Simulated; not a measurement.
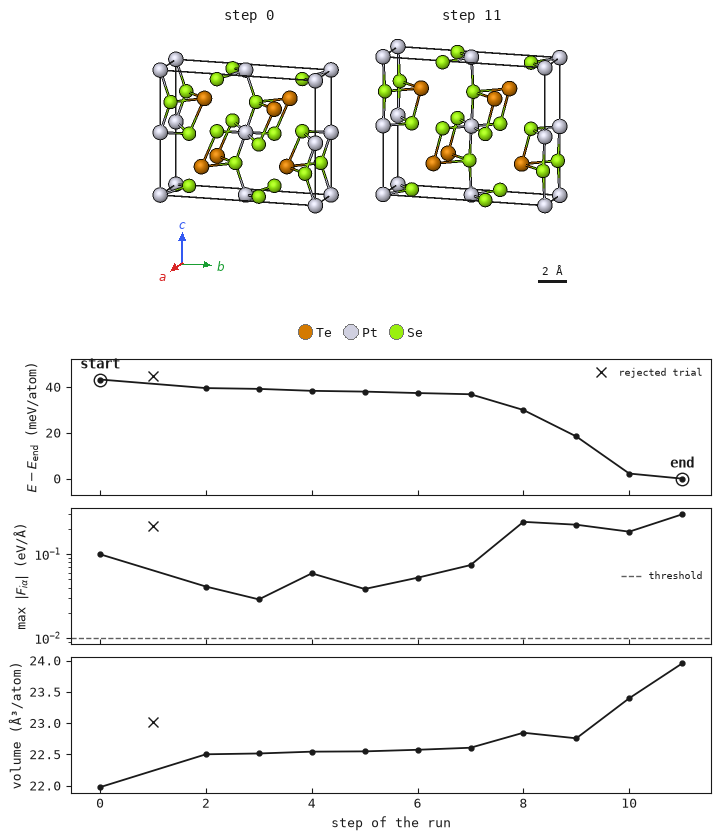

First and last geometry of a relaxation of solid TePtSe3 (built on the NaFeF3-63 type type), with the history of the run. Style: ball-and-stick. Shown: the conventional cell (2 times the calculation's cell), slightly off an axis. Lengths and directions refer to the drawn axes.

Method: DFT, r2SCAN+rVV10, plane waves, PAW.

Input file:
```yaml
crystal:
  lattice:
    - [1.9271128014, -6.0200690753, 0.0]
    - [1.9271128014, 6.0200690753, 0.0]
    - [0.0, 0.0, 9.4718789863]
  atoms:
    - { symbol: Te, position: [0.2656373939, 0.7343626061, 0.75] }
    - { symbol: Te, position: [0.7343626061, 0.2656373939, 0.25] }
    - { symbol: Pt, position: [0.0, 0.0, 0.0] }
    - { symbol: Pt, position: [0.0, 0.0, 0.5] }
    - { symbol: Se, position: [0.9334201133, 0.0665798867, 0.75] }
    - { symbol: Se, position: [0.0665798867, 0.9334201133, 0.25] }
    - { symbol: Se, position: [0.3648778748, 0.6351221252, 0.0412742095] }
    - { symbol: Se, position: [0.6351221252, 0.3648778748, 0.9587257905] }
    - { symbol: Se, position: [0.3648778748, 0.6351221252, 0.4587257905] }
    - { symbol: Se, position: [0.6351221252, 0.3648778748, 0.5412742095] }
kpoints:
  mp_grid: { grid: [6, 6, 4] }
hamiltonian:
  xc: r2scan
  dispersion: rvv10
scf:
  occupations: { method: fermi_dirac, width: 0.03 }
relax:
  f_tol: 0.01
  cell: {}
  max_steps: 120
output:
  write_density: true
  write_potential: true
  elf: true
  volumetric_format: npy
```

Run as
```bash
dft run input.yaml --threads 4 --pin off --max-ram 4608MiB --backend cpu --events-out ev --progress --plain --runs-dir out
```

> Read the history and describe the run.

The run was cut off at its time limit before the relaxation converged, so the last structure is only a point on the way. After 10 accepted moves (11 points after the start) the energy has fallen by 43.3 meV per atom. Largest force component: 0.1 eV/Å at the start, 0.3 eV/Å at the end. The pressure goes from 1.62 to 0.19 GPa. The line search rejected the trial step at point 1 of the run. The largest moves relative to the cell, 0.69 Å, are those of Se5 and Se6. Se6 goes along +b. By element the largest moves are Se 0.69 Å, Te 0.57 Å. Pt stays in place. The volume changes by +9.0 %, with a 3.854 → 3.654 Å (−5.2 %), b 12.040 → 12.558 Å (+4.3 %), c 9.472 → 10.441 Å (+10.2 %). Near-neighbour distances that change, for instance: Te1–Se10 3.177 → 3.830 Å, Te1–Se7 3.007 → 2.809 Å, Pt3–Se5 2.500 → 2.615 Å, Te1–Se5 2.792 → 2.881 Å. Among the angles between lasting bonds that change: Pt3–Se5–Pt4 142.6° → 173.4°, Se8–Te2–Se10 133.2° → 150.2°, Te1–Se5–Pt3 103.4° → 92.5°. The space group stays Cmcm (No. 63).

Time and hardware: the r2SCAN+rVV10 relaxation behind this (10 atoms in its input) was stopped at its time limit after 7.7 min of wall time on 4 threads of Arm Neoverse V1, with a peak memory of 2.4 GiB. The host was shared, and the program was a development build.
